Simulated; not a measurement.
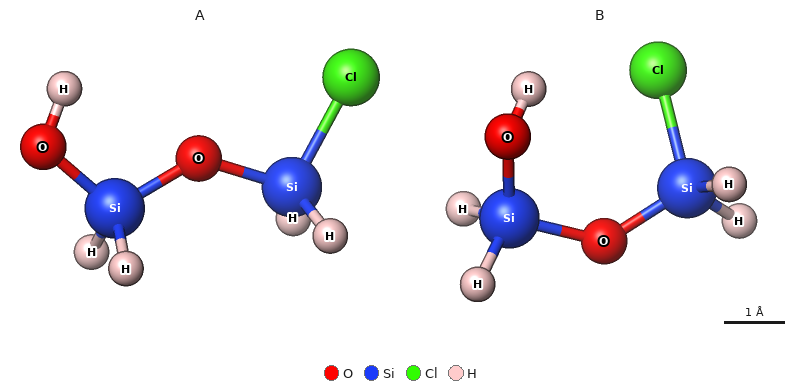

Two geometries of Si2H5O2Cl (coarse preliminary run), drawn at one scale. One is the start of a relaxation, the other its converged end. A ball-and-stick model, seen at a tilt.

All numbers below come from RKS PBE-D4/def2-SVP. (force threshold 0.03 eV/Å; at most 200 steps)

Q: Which geometry has the lower energy?

A: Structure B is the relaxed one. The start comes from a force field. After 32 accepted moves (37 points after the start) the energy has fallen by 10.4 kcal/mol. The largest force component goes from 3.1 to 0.029 eV/Å. The line search rejected the trial steps at points 3, 11, 15, 30, 31 of the run, counted from 0. The forces were under the threshold at step 26 (counted from 0), but the run went on from there. The Cl atom moves most after the best rigid fit: 1.61 Å. Largest moves by element: Cl 1.61 Å, O 1.42 Å, H 1.08 Å, Si 0.21 Å. Near-neighbour distances that change, for instance: H–Si 1.421 → 1.496 Å, H–O 1.039 → 0.977 Å, O–Si 1.696 → 1.659 Å, O–Si 1.663 → 1.694 Å. Bond angles that change, for instance: O–Si–Cl 101.2° → 108.8°, H–Si–H 116.7° → 112.1°, H–Si–H 108.0° → 112.1°. Among other motions, groups turn about O–Si by about 160°, O–Si by about 150°, O–Si by about 60°.

The run behind this (10 atoms in its input) needed 41 s on 4 threads (processor not recorded). The program was a development build.
